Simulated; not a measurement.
# C_i in C: formation energy and charge states

A C interstitial, placed in a void with 10 neighbours (C_i) in C (Fd3̄m), in a supercell of 128 atoms. The energies are r²SCAN results of an electronic-structure code, at geometries from PBEsol. Formation energies are given with chemical potentials of the pure elements. The solid line is the lowest formation energy, dotted lines continue each charge state, and the slope is the charge.

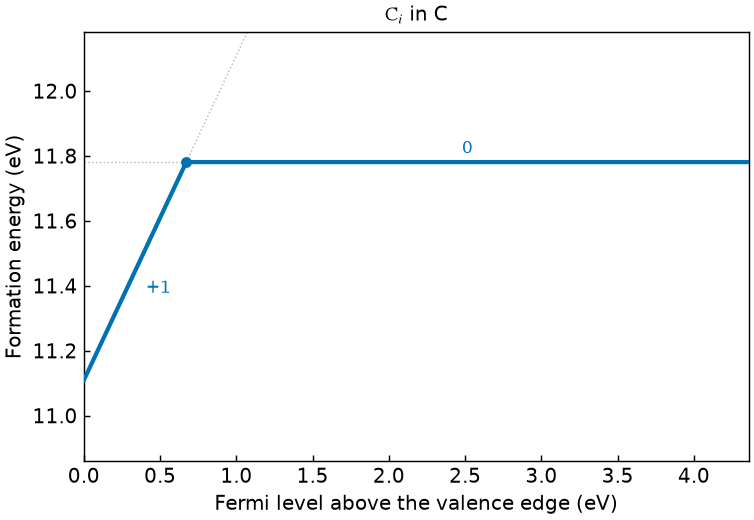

From the valence edge to the conduction edge the lowest charge state goes +1 → 0. The transition level is ε(+1/0) = 0.67 eV above the valence edge.

| charge state | formation energy at the valence edge (eV) | at the conduction edge (eV) |
| --- | --- | --- |
| +1 | 11.11 | 15.47 |
| 0 | 11.78 | 11.78 |
| −1 | 17.49 | 13.13 |
| −2 | 22.05 | 13.34 |

Charge states from +2 to −2 were run. In charge state +2 carriers would sit in a band of the host, so it is left out. Only this site was run; in some charge states another one may be lower. Charged states carry corrections for the periodic images and the potential's zero, of up to 1.16 eV. The gap is 4.36 eV in r²SCAN, as a rule still less than the measured one.

Values given without a source come from calculations.

Measured cost of this study's runs, whether or not they are used above (C), all on 8 threads of Arm Neoverse V2, shared host:

| run | level | atoms | charge | k-mesh | cutoff | wall time |
| --- | --- | --- | --- | --- | --- | --- |
| SCF | r2SCAN | 129 | -2 | 2×2×2 | 500 eV | 92 s |
| SCF and fields at the nuclei | r2SCAN, spin-polarised | 129 | -1 | 2×2×2 | 500 eV | 4.3 min |
| SCF | r2SCAN | 129 | 0 | 2×2×2 | 500 eV | 1.7 min |
| SCF and fields at the nuclei | r2SCAN, spin-polarised | 129 | +1 | 2×2×2 | 500 eV | 4.7 min |
| SCF | r2SCAN | 129 | +2 | 2×2×2 | 500 eV | 98 s |
| SCF and fields at the nuclei | r2SCAN, spin-polarised | 129 | 0 | 2×2×2 | 500 eV | 3.9 min |
| SCF and fields at the nuclei | r2SCAN, spin-polarised | 129 | +2 | 2×2×2 | 500 eV | 4.6 min |
| SCF | r2SCAN | 128 | 0 | 2×2×2 | 500 eV | 23 s |
| SCF and bands | r2SCAN | 2 | 0 | 13×13×13 | 500 eV | 2.1 s |
| place-levels (post-processing) | r2SCAN | 129 | 0 | – | – | 1.1 s |

Each time is that of one step. Some steps read the files of earlier runs, which need not all be listed here.
